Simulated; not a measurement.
# C₃H₇GeO (SMILES [OH][Ge]1[CH2]C[CH2]1) (doublet): what the fields show

```xyz
12

C    -1.3232    0.4067   -0.8796
C     0.0088    1.1524   -1.1238
C     0.4451    1.6698    0.2638
Ge   -0.8356    0.3241    1.0504
O    -2.1697    1.0842    1.9870
H    -1.4841   -0.5040   -1.4709
H    -2.2098    1.0552   -0.9655
H     0.7622    0.4465   -1.5072
H    -0.0840    1.9606   -1.8707
H     0.0547    2.6734    0.4978
H     1.5205    1.6373    0.4816
H    -1.9140    1.3147    2.8874
```

Geometry: PBE0-D3(BJ)/def2-SVP.

Theory: isolated molecule in a Gaussian basis; Kohn-Sham density functional theory, functional PBE0.

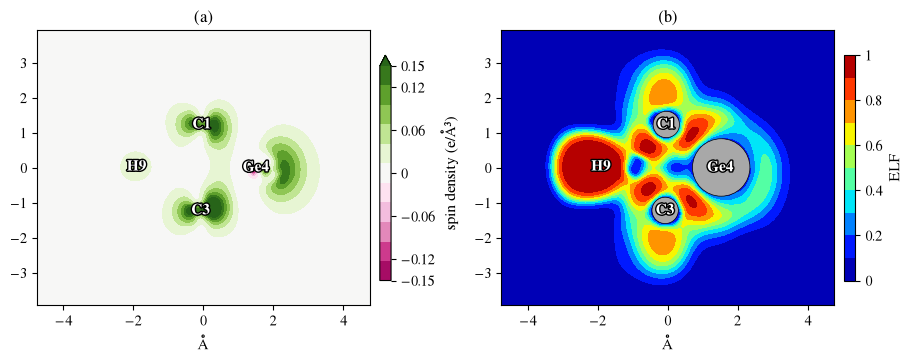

Figure 1. (a) spin density (α minus β); (b) ELF on the plane of atoms C1, Ge4 and C3. Grey discs cover the atomic cores in the ELF map.

What do the fields say about this system?

- Atoms in the plane: C, Ge and H.
- C–Ge (1.99 Å): the ELF peaks at about 0.90 in the valence shell of C, 0.7 Å from its nucleus, and is about 0.65 at the midpoint.
- The unpaired spin (1 electron) lies mostly on Ge4 (about 0.6), C3 (about 0.1), C1 (about 0.1) and O5 (about 0.1), in electrons by Hirshfeld's partition.

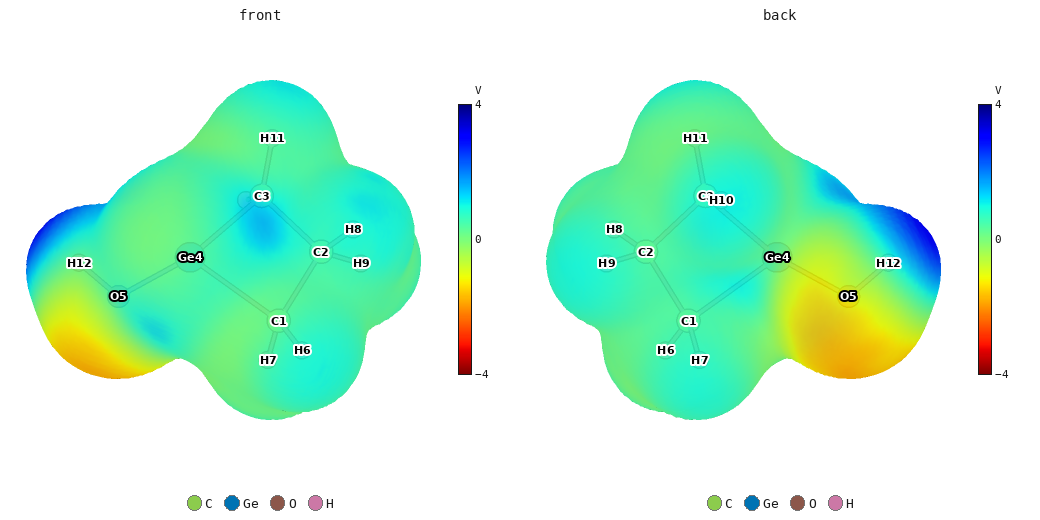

Figure 2. The electrostatic potential painted on the density surface at 0.004 e/bohr³, seen from the front and from behind; the colour scale runs from red (negative) to blue (positive).

Describe the electrostatic potential map.

The most negative region (about −1.8 V) lies over O5, the most positive (about +3.0 V) over H12. O5 is a likely acceptor of a hydrogen bond.

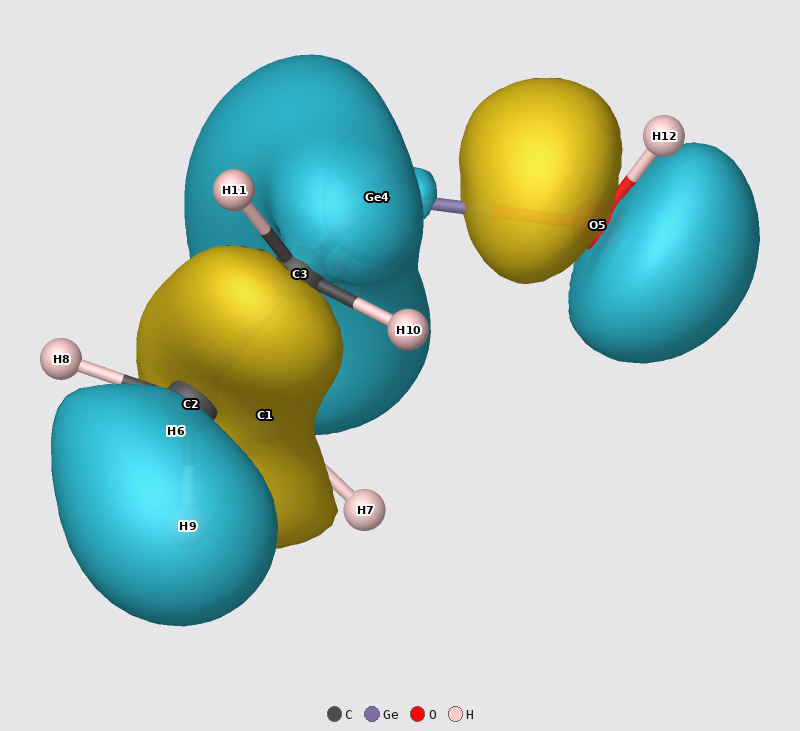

Figure 3. The HOMO−1 (β) at ±0.1 Å⁻³ᐟ² (yellow and cyan are the two phases), seen at an oblique angle.

Where does this orbital lie, and at what energy?

It lies mainly on O5 (about 30 %), Ge4 (about 25 %), C2 (about 15 %), C1 (about 15 %), C3 (about 10 %) and H9 (about 5 %). Its energy is −8.63 eV.

The run behind this (12 atoms in its input) took 8.4 s (wall time) on 2 threads of Intel Xeon Platinum 8488C (Sapphire Rapids). The command was `dft run input.yaml --threads 2 --pin off --max-ram 4350MiB --events-out events.jsonl --progress --plain --runs-dir runs`. The host was shared, and the program was a development build.
